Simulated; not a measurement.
# Layer-resolved density of states of four layers of 2H-MoS₂

The density of states of four layers of 2H-MoS₂, projected onto the atoms of each layer (PBE-D3(BJ), 18 × 18 k-points in the plane). Symbols along the top name the layers, the dashed line is the valence edge. The brightest or darkest 1 % of values share one colour.

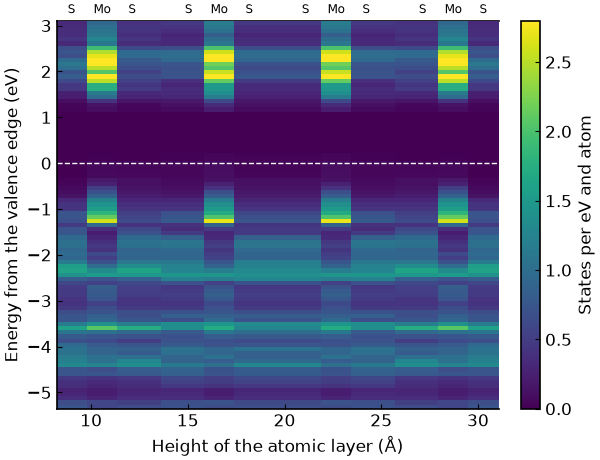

On this mesh of k-points the gap is 0.92 eV, and no layer has states in it. In the top 1 eV of the valence band the Mo layers at 10.6, 16.6, 22.7 and 28.7 Å have the most states per atom (0.58 per eV), in the lowest 1 eV of the conduction band the Mo layers at 10.6, 16.6, 22.7 and 28.7 Å (1.08). Only some of the empty bands were computed, so the map stops below the last of them and may lack states near its top.

Run time: 79 s on 4 threads of Intel Xeon at 2.50GHz (Skylake/Cascade Lake), shared host (SCF, bands and DOS, PBE-D3(BJ), MoS2, 12 atoms, k-mesh 18×18×1, cutoff 420 eV).
